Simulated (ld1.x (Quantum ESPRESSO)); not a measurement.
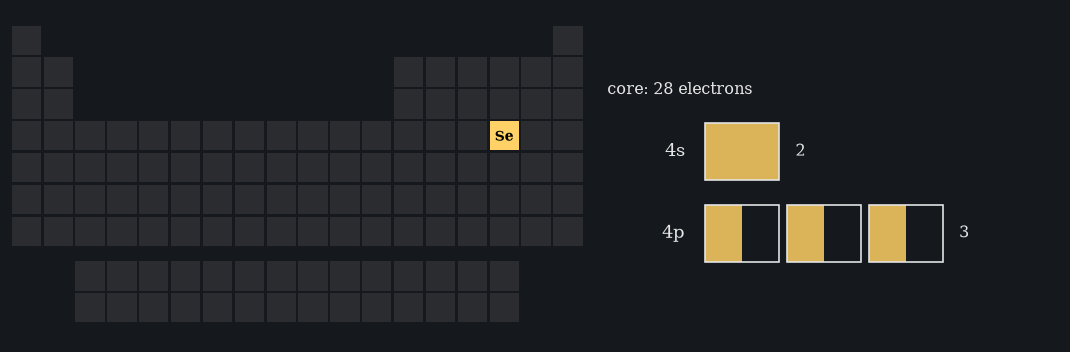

*Left, the place of selenium in the periodic table; right, the valence shells of the reference configuration: a box for each of the 2l + 1 orbitals, shaded by the share of the shell that is filled, with the electron count at the right.*

**Se: pseudopotential generation**

- system: selenium (Se, Z = 34), core [Ar] 3d10, reference valence 4s2 4p3 (an ion of charge +1), valence charge 6.
- method: PAW potential, PBE, scalar-relativistic, made with ld1.x (Quantum ESPRESSO) 7.5

**The input**
```
 &input
   title='Se', zed=34., rel=1, dft='PBE', iswitch=3,
   config='[Ar] 3d10 4s2 4p3 4d-2',
   nld=3, rlderiv=1.90, eminld=-4.0, emaxld=5.0, deld=0.02
 /
 &inputp
   pseudotype=3, lpaw=.true., tm=.true., lloc=-2, rcloc=1.30,
   nlcc=.true., new_core_ps=.true., rcore=0.65,
   which_augfun='BG', rmatch_augfun=0.90,
   file_pseudopw='Se.UPF', file_wfcaegen='ae.wfc', file_wfcncgen='nc.wfc', file_beta='beta', file_chi='chi', file_wfcusgen='us.wfc'
 /
5
4S  1  0   2.00   0.00  1.10  1.30  0.0
4S  1  0   0.00  -0.25  1.10  1.30  0.0
4P  2  1   3.00   0.00  1.05  1.76  0.0
4P  2  1   0.00  -0.45  1.05  1.76  0.0
4D  3  2  -2.00   0.25  1.20  1.30  0.0
 &test
   configts(1)='4s2 4p3'
 /
```

Launched with:
```bash
ld1.x < Se.in > Se.out
```

**The program's output**
```
     Program LD1 v.7.5

     !!!!!!!!!!!!!!!!!!! WARNING !!!!!!!!!!!!!!!!!!!!!!!
     Message from routine ld1_readin:
     US requires at least two energies per channel 4D
     !!!!!!!!!!!!!!!!!!!!!!!!!!!!!!!!!!!!!!!!!!!!!!!!!!!
     --------------------------- All-electron run ----------------------------

     Se
     scalar relativistic calculation

     atomic number is 34.00
     dft =PBE   lsd =0 sic =0 latt =0  beta=0.20 tr2=1.0E-14
     Exchange-correlation= PBE
                           (   1   4   3   4   0   0   0)
     mesh =1211 r(mesh) =  99.34906 a.u. xmin = -7.00 dx = 0.01250
     1 Ry =  13.60569312 eV, c = 137.03599908

     n l     nl                  e(Ry)          e(Ha)          e(eV)
     1 0     1S 1( 2.00)      -919.8926      -459.9463    -12515.7760
     2 0     2S 1( 2.00)      -118.9025       -59.4513     -1617.7511
     2 1     2P 1( 6.00)      -104.6751       -52.3375     -1424.1767
     3 0     3S 1( 2.00)       -16.4649        -8.2324      -224.0162
     3 1     3P 1( 6.00)       -12.0157        -6.0078      -163.4816
     3 2     3D 1(10.00)        -4.6752        -2.3376       -63.6095
     4 0     4S 1( 2.00)        -1.9741        -0.9870       -26.8586
     4 1     4P 1( 3.00)        -1.1324        -0.5662       -15.4065

     final scf error:  6.0E-15 reached in  42 iterations

     Etot =   -4859.133820 Ry,   -2429.566910 Ha,  -66111.883602 eV

     Ekin =    4958.464064 Ry,    2479.232032 Ha,   67463.340421 eV
     Encl =  -11689.664758 Ry,   -5844.832379 Ha, -159045.991409 eV
     Eh   =    2047.085726 Ry,    1023.542863 Ha,   27852.020187 eV
     Exc  =    -175.018853 Ry,     -87.509426 Ha,   -2381.252802 eV

     normalization and overlap integrals

     s(1S/1S) =  1.000000  <r> =   0.0441  <r2> =    0.0026  r(max) =   0.0287
     s(2S/2S) =  1.000000  <r> =   0.1959  <r2> =    0.0453  r(max) =   0.1651
     s(2P/2P) =  1.000000  <r> =   0.1711  <r2> =    0.0359  r(max) =   0.1318
     s(3S/3S) =  1.000000  <r> =   0.5740  <r2> =    0.3793  r(max) =   0.5021
     s(3P/3P) =  1.000000  <r> =   0.5895  <r2> =    0.4077  r(max) =   0.5021
     s(3D/3D) =  1.000000  <r> =   0.6299  <r2> =    0.4961  r(max) =   0.4544
     s(4S/4S) =  1.000000  <r> =   1.7448  <r2> =    3.4774  r(max) =   1.4898
     s(4P/4P) =  1.000000  <r> =   2.1203  <r2> =    5.2098  r(max) =   1.7527

     ------------------------ End of All-electron run ------------------------

     --------------------- Generating PAW atomic setup --------------------

      Generating local potential from pseudized AE potential:
      Matching radius rcloc =   1.3000
      Enforcing V''(0)=0 (lloc=-2)

      Local pseudo, rcloc= 1.315 Estimated cut-off energy=    18.47 Ry

      Computing core charge for nlcc:

       r > 0.65 : true rho core
      Core charge pseudized with two Bessel functions
      Integrated core pseudo-charge :  21.30
      Wfc-us  4S rcutus= 1.315  Estimated cut-off energy=    24.31 Ry
      Wfc-us  4S rcutus= 1.315  Estimated cut-off energy=    26.43 Ry
      Wfc-us  4P rcutus= 1.775  Estimated cut-off energy=    23.82 Ry
      Wfc-us  4P rcutus= 1.775  Estimated cut-off energy=    25.01 Ry
      Wfc-us  4D rcutus= 1.315  Estimated cut-off energy=    58.08 Ry

     Required augmentation: BG   radius:    0.900000
     Message from routine us2paw:
     WARNING: using Bloechl style augmentation functions is not a good idea, as analytical overlap are not implemented in pwscf: use BESSEL or GAUSS instead.
     Message from routine us2paw:
     WARNING: using Bloechl style augmentation functions is not a good idea, as analytical overlap are not implemented in pwscf: use BESSEL or GAUSS instead.
     Message from routine us2paw:
     WARNING: using Bloechl style augmentation functions is not a good idea, as analytical overlap are not implemented in pwscf: use BESSEL or GAUSS instead.
     Message from routine us2paw:
     WARNING: using Bloechl style augmentation functions is not a good idea, as analytical overlap are not implemented in pwscf: use BESSEL or GAUSS instead.
     Message from routine us2paw:
     WARNING: using Bloechl style augmentation functions is not a good idea, as analytical overlap are not implemented in pwscf: use BESSEL or GAUSS instead.
     Message from routine us2paw:
     WARNING: using Bloechl style augmentation functions is not a good idea, as analytical overlap are not implemented in pwscf: use BESSEL or GAUSS instead.
     Message from routine us2paw:
     WARNING: using Bloechl style augmentation functions is not a good idea, as analytical overlap are not implemented in pwscf: use BESSEL or GAUSS instead.
     Message from routine us2paw:
     WARNING: using Bloechl style augmentation functions is not a good idea, as analytical overlap are not implemented in pwscf: use BESSEL or GAUSS instead.
     Message from routine us2paw:
     WARNING: using Bloechl style augmentation functions is not a good idea, as analytical overlap are not implemented in pwscf: use BESSEL or GAUSS instead.
     Message from routine us2paw:
     WARNING: using Bloechl style augmentation functions is not a good idea, as analytical overlap are not implemented in pwscf: use BESSEL or GAUSS instead.
     Message from routine us2paw:
     WARNING: using Bloechl style augmentation functions is not a good idea, as analytical overlap are not implemented in pwscf: use BESSEL or GAUSS instead.
     Message from routine us2paw:
     WARNING: using Bloechl style augmentation functions is not a good idea, as analytical overlap are not implemented in pwscf: use BESSEL or GAUSS instead.
     Message from routine us2paw:
     WARNING: using Bloechl style augmentation functions is not a good idea, as analytical overlap are not implemented in pwscf: use BESSEL or GAUSS instead.
     Message from routine us2paw:
     WARNING: using Bloechl style augmentation functions is not a good idea, as analytical overlap are not implemented in pwscf: use BESSEL or GAUSS instead.
     Message from routine us2paw:
     WARNING: using Bloechl style augmentation functions is not a good idea, as analytical overlap are not implemented in pwscf: use BESSEL or GAUSS instead.
     Message from routine us2paw:
     WARNING: using Bloechl style augmentation functions is not a good idea, as analytical overlap are not implemented in pwscf: use BESSEL or GAUSS instead.
     Message from routine us2paw:
     WARNING: using Bloechl style augmentation functions is not a good idea, as analytical overlap are not implemented in pwscf: use BESSEL or GAUSS instead.
     Message from routine us2paw:
     WARNING: using Bloechl style augmentation functions is not a good idea, as analytical overlap are not implemented in pwscf: use BESSEL or GAUSS instead.
     Message from routine us2paw:
     WARNING: using Bloechl style augmentation functions is not a good idea, as analytical overlap are not implemented in pwscf: use BESSEL or GAUSS instead.
     Message from routine us2paw:
     WARNING: using Bloechl style augmentation functions is not a good idea, as analytical overlap are not implemented in pwscf: use BESSEL or GAUSS instead.
     Message from routine us2paw:
     WARNING: using Bloechl style augmentation functions is not a good idea, as analytical overlap are not implemented in pwscf: use BESSEL or GAUSS instead.
     Message from routine us2paw:
     WARNING: using Bloechl style augmentation functions is not a good idea, as analytical overlap are not implemented in pwscf: use BESSEL or GAUSS instead.
     Message from routine us2paw:
     WARNING: using Bloechl style augmentation functions is not a good idea, as analytical overlap are not implemented in pwscf: use BESSEL or GAUSS instead.
     Message from routine us2paw:
     WARNING: using Bloechl style augmentation functions is not a good idea, as analytical overlap are not implemented in pwscf: use BESSEL or GAUSS instead.
     Message from routine us2paw:
     WARNING: using Bloechl style augmentation functions is not a good idea, as analytical overlap are not implemented in pwscf: use BESSEL or GAUSS instead.
     Gaussians generated with zeta:    37.345679

 %%%%%%%%%%%%%%%%%%%%%%%%%%%%%%%%%%%%%%%%%%%%%%%%%%%%%%%%%%%%%%%%%%%%%%%%%%%%%%
     Error in routine new_paw_hamiltonian (1):
     negative rho
 %%%%%%%%%%%%%%%%%%%%%%%%%%%%%%%%%%%%%%%%%%%%%%%%%%%%%%%%%%%%%%%%%%%%%%%%%%%%%%

     stopping ...
```

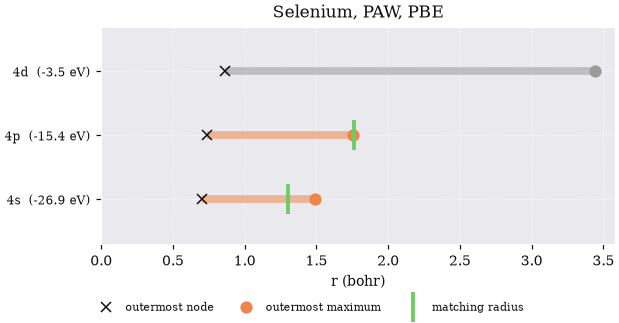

*Outer shells of the all-electron reference atom: each bar runs from the outermost node (or the nucleus) to the outermost maximum of u(r); the tick is the radius chosen for the pseudo-wave. Shells without a tick have no pseudo-wave of their own. Levels, nodes and maxima are from ld1.x, scalar-relativistic.*

- Radii against the shells: 4s: 1.30 bohr, between node and maximum; 4p: 1.76 bohr, outside the maximum.

**What the run reported**

| quantity | value |
| --- | --- |
| outcome | ended with an error |
| hardware | 1 CPU thread, shared host |

**Diagnosis**

The generator stopped with the message “new_paw_hamiltonian: negative rho”. In words: the spherical valence density built from the smooth waves and the augmentation charge turned negative at some radius.

The run behind this lasted 0.28 s of wall time on one thread (processor not recorded).
